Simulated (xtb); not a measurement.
# GFN2-xTB run of C3H4FSe− (SMILES C/C([Se-])=C/F)

What is the energy change on altering one bond length of C3H4FSe− at GFN2-xTB? 

Program for the calculation: xtb 6.7.1.

3 further runs of the same task are left out: 3 set aside as unsound or not needed.

## 1. The structure to begin with

C3H4FSe− has 9 atoms, charge -1, and is taken as a singlet. SMILES: `C/C([Se-])=C/F`. The shape comes from GFN2-xTB, which is rough for such elements, and wasn't checked as a minimum.

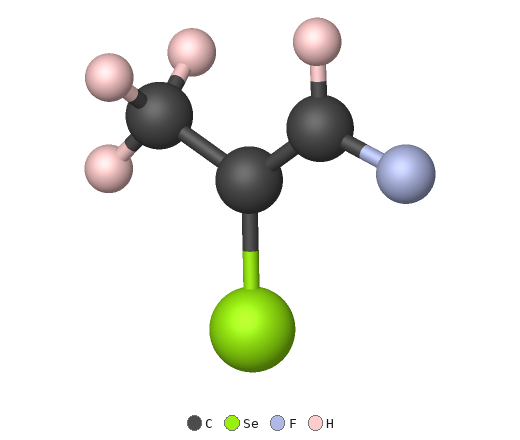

Viewed from a chosen angle; carbon dark grey, selenium green, fluorine light blue, hydrogen pink.

## 2. Energy and gradient at GFN2-xTB

mol.coord reads:

```
$coord
     -0.311804810563     -2.074843695794     -0.602161229612  c
     -0.378077505754      0.767228806598     -0.470636291338  c
     -2.274304288248      2.455453434555     -2.963336227809  se
      0.885922504486      1.898210994925      1.378517413392  c
      1.012987689106      4.434865961055      1.769123803352  f
     -1.439555567217     -2.713514434134     -2.194709023879  h
      1.621422809451     -2.749759381204     -0.848827180659  h
     -1.075310856696     -2.906228704323      1.124311455107  h
      1.958720025436      0.888605915583      2.807717281446  h
$end
```

Launch:

```bash
$ xtb --grad -c -1 -- mol.coord > mol.out
```

Output:

```text
* xtb version 6.7.1
[...]
          :  # basis functions                  30          :
[...]
          :  # electrons                        30          :
[...]
          :  Hamiltonian                  GFN2-xTB          :
[...]
          :  net charge                         -1          :
          :  unpaired electrons                  0          :
[...]
   *** convergence criteria satisfied after 12 iterations ***
[...]
         ::                     SUMMARY                     ::
         :::::::::::::::::::::::::::::::::::::::::::::::::::::
         :: total energy             -16.587107070499 Eh    ::
         :: gradient norm              0.000721315432 Eh/a0 ::
         :: HOMO-LUMO gap              3.547100844125 eV    ::
         ::.................................................::
         :: SCC energy               -16.737943504734 Eh    ::
         :: -> isotropic ES            0.115628703779 Eh    ::
         :: -> anisotropic ES          0.005504178624 Eh    ::
         :: -> anisotropic XC          0.002203814704 Eh    ::
         :: -> dispersion             -0.005819831128 Eh    ::
         :: repulsion energy           0.150836434235 Eh    ::
         :: add. restraining           0.000000000000 Eh    ::
         :: total charge              -1.000000000000 e     ::
         :::::::::::::::::::::::::::::::::::::::::::::::::::::
[...]
        15        2.0000           -0.1827329              -4.9724 (HOMO)
        16                         -0.0523793              -1.4253 (LUMO)
[...]
     #   Z          covCN         q      C6AA      α(0)
     1   6 c        3.793    -0.082    22.075     6.691
     2   6 c        2.933     0.106    25.667     8.309
     3  34 se       1.053    -0.905   258.554    28.177
     4   6 c        2.745     0.077    26.263     8.391
     5   9 f        0.784    -0.245    11.708     4.042
     6   1 h        0.925     0.054     2.272     2.357
     7   1 h        0.924     0.007     2.932     2.678
     8   1 h        0.924     0.007     2.938     2.680
     9   1 h        0.925    -0.019     3.412     2.889
[...]
     #   Z sym  total        # sym  WBO       # sym  WBO       # sym  WBO
 ---------------------------------------------------------------------------
     1   6 c    3.996 --     2 c    1.015     6 h    0.987     8 h    0.980
                             7 h    0.980
     2   6 c    3.974 --     4 c    1.790     3 se   1.093     1 c    1.015
     3  34 se   1.279 --     2 c    1.093     4 c    0.115
     4   6 c    3.842 --     2 c    1.790     9 h    0.957     5 f    0.941
                             3 se   0.115
     5   9 f    1.066 --     4 c    0.941
     6   1 h    0.997 --     1 c    0.987
     7   1 h    1.000 --     1 c    0.980
     8   1 h    1.000 --     1 c    0.980
     9   1 h    1.000 --     4 c    0.957
 ---------------------------------------------------------------------------
[...]
molecular dipole:
                 x           y           z       tot (Debye)
 q only:        1.753      -3.114       2.184
   full:        2.064      -3.433       2.591      12.126
molecular quadrupole (traceless):
[...]
          | TOTAL ENERGY              -16.587107070499 Eh   |
          | GRADIENT NORM               0.000721315432 Eh/α |
          | HOMO-LUMO GAP               3.547100844125 eV   |
           -------------------------------------------------
[...]
```

Standard error:

```text
normal termination of xtb
```

Run time: 0.043 s. Hardware: 1 thread of Intel Xeon Platinum 8259CL at 2.50GHz (Skylake/Cascade Lake), shared host.

## 3. The distorted shape at the same level

geom.xyz reads:

```xyz
9

C     -0.846232    -0.456855    -1.226200
C     -0.881302     1.047105    -1.156600
Se    -1.884742     1.940475    -2.475680
C     -0.212422     1.645595    -0.178070
F     -0.145182     2.987935     0.028630
H     -1.443012    -0.794825    -2.068940
H      0.176788    -0.814005    -1.356730
H     -1.250262    -0.896805    -0.312590
H      1.036510     0.470230     1.485780
```

Launch:

```bash
$ xtb geom.xyz --grad --gfn 2 --json -c -1 -P 1 > run.log 2> xtb.err
```

Output (excerpt; [...] marks lines left out):

```text
* xtb version 6.7.1
[...]
          :  # basis functions                  30          :
[...]
          :  # electrons                        30          :
[...]
          :  Hamiltonian                  GFN2-xTB          :
[...]
          :  net charge                         -1          :
          :  unpaired electrons                  0          :
[...]
   *** convergence criteria satisfied after 14 iterations ***
[...]
         ::                     SUMMARY                     ::
         :::::::::::::::::::::::::::::::::::::::::::::::::::::
         :: total energy             -16.445510747061 Eh    ::
         :: gradient norm              0.060892854667 Eh/a0 ::
         :: HOMO-LUMO gap              0.550912924576 eV    ::
         ::.................................................::
         :: SCC energy               -16.579149542537 Eh    ::
         :: -> isotropic ES            0.102073298173 Eh    ::
         :: -> anisotropic ES          0.003122854474 Eh    ::
         :: -> anisotropic XC          0.003122324070 Eh    ::
         :: -> dispersion             -0.007184116696 Eh    ::
         :: repulsion energy           0.133638795476 Eh    ::
         :: add. restraining           0.000000000000 Eh    ::
         :: total charge              -0.999999999991 e     ::
         :::::::::::::::::::::::::::::::::::::::::::::::::::::
[...]
        15        2.0000           -0.2032629              -5.5311 (HOMO)
        16        0.0000           -0.1830172              -4.9802 (LUMO)
[...]
molecular dipole:
                 x           y           z       tot (Debye)
 q only:        1.667      -3.505       2.045
   full:        1.989      -3.722       2.477      12.438
molecular quadrupole (traceless):
[...]
          | TOTAL ENERGY              -16.445510747061 Eh   |
          | GRADIENT NORM               0.060892854667 Eh/α |
          | HOMO-LUMO GAP               0.550912924576 eV   |
           -------------------------------------------------
[...]
```

Standard error:

```text
normal termination of xtb
```

Run time: 0.042 s. Hardware: 1 thread of Intel Xeon Platinum 8259CL at 2.50GHz (Skylake/Cascade Lake), shared host.

## 4. Outcome

At GFN2-xTB:

```
                                                         quantity          value
                                        first shape: total energy   -16.58711 Eh
                                         first shape: HOMO energy       -4.97 eV
                                         first shape: LUMO energy       -1.43 eV
                                       first shape: HOMO–LUMO gap        3.55 eV
                                   first shape: dispersion energy  -15.28 kJ/mol
                            first shape: largest force on an atom     0.023 eV/Å
                      first shape: mean polarisability (D4 model)     66.2 bohr³
                                    distorted shape: total energy   -16.44551 Eh
                                     distorted shape: HOMO energy       -5.53 eV
                                     distorted shape: LUMO energy       -4.98 eV
                                   distorted shape: HOMO–LUMO gap        0.55 eV
                               distorted shape: dispersion energy  -18.86 kJ/mol
                        distorted shape: largest force on an atom     2.034 eV/Å
                  distorted shape: mean polarisability (D4 model)     77.7 bohr³
energy change with the C4–H9 bond stretched from 1.086 to 2.390 Å       3.853 eV
```

With the C4–H9 bond stretched from 1.086 to 2.390 Å the energy rises by 3.85 eV (89 kcal/mol). Mulliken charges (first shape) run from -0.90 on Se3 to +0.11 on C2.
